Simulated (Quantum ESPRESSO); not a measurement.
# Band gap under strain: 1T-PbF₂ monolayer

Runs of 1T-PbF₂ monolayer, by PBE in Quantum ESPRESSO; each point is a run of its own. Spin–orbit coupling is left out, which changes the bands of Pb strongly.

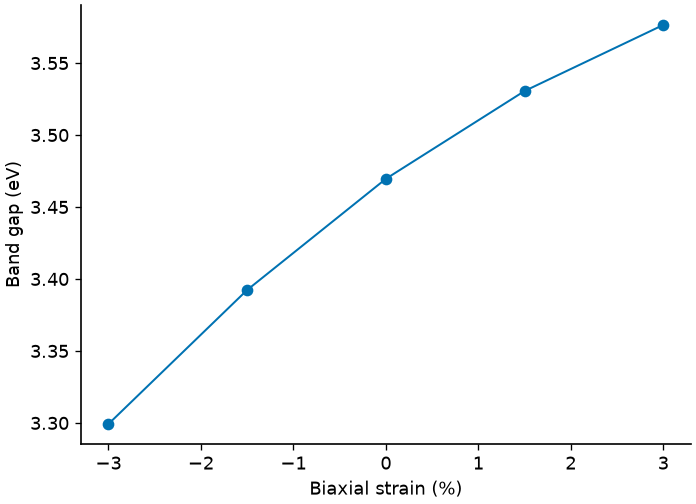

The gap is 3.47 eV in the starting cell, from which the strain counts, 3.30 eV at −3 % and 3.58 eV at +3 %. The gaps are taken between the mesh's k-points, so a finer mesh can make them a little smaller.

| Biaxial strain (%) | Band gap (eV) |
| --- | --- |
| −3 | 3.30 |
| −1.5 | 3.39 |
| 0 | 3.47 |
| 1.5 | 3.53 |
| 3 | 3.58 |

Values given without a source come from calculations.

Cost of the run (Quantum ESPRESSO, whole script of 5 runs, PBE, PbF2, k-mesh 18×18×1, cutoff 40 Ry): 20 min of wall time on 2 MPI ranks of Arm Neoverse N1, shared host.

[This study's Quantum ESPRESSO runs used version 7.5.]
